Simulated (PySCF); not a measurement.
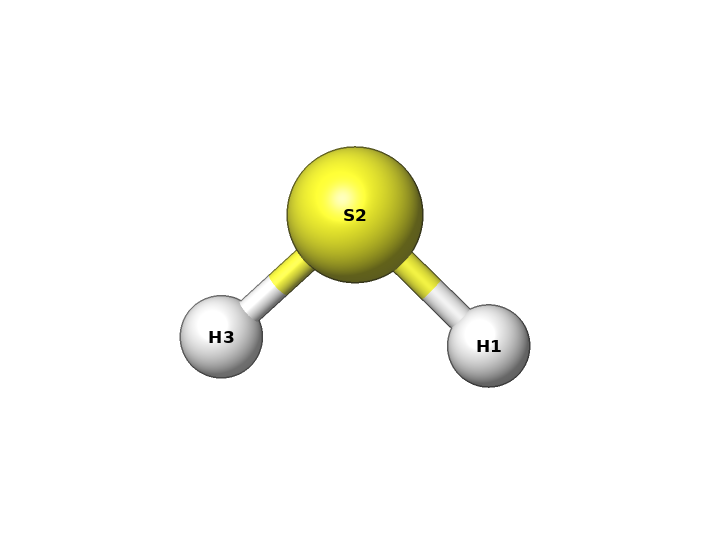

The computed structure is the end point of a PBE0-D3(BJ)/def2-SVP optimisation. No frequency run is at hand to confirm it as a minimum. Electric field gradients from the ground-state density, CAM-B3LYP/pcJ-1 (PySCF 2.14.0), non-relativistic apart from any core potentials.

Give the largest field-gradient component, the quadrupole coupling constant and the asymmetry for 33S at S2 (Q = −67.81 mb).

| atom | V_zz (a.u.) | e²qQ/h (MHz) | η |
| --- | --- | --- | --- |
| S2 | −2.907 | 46.3 | 0.59 |

The CAM-B3LYP/pcJ-1 indirect spin-spin coupling run behind this (3 atoms in its input) needed 1.3 s (wall time) on one thread of Arm Neoverse N1, with a peak memory of 0.24 GiB. The host was shared with other jobs, which can slow a run.
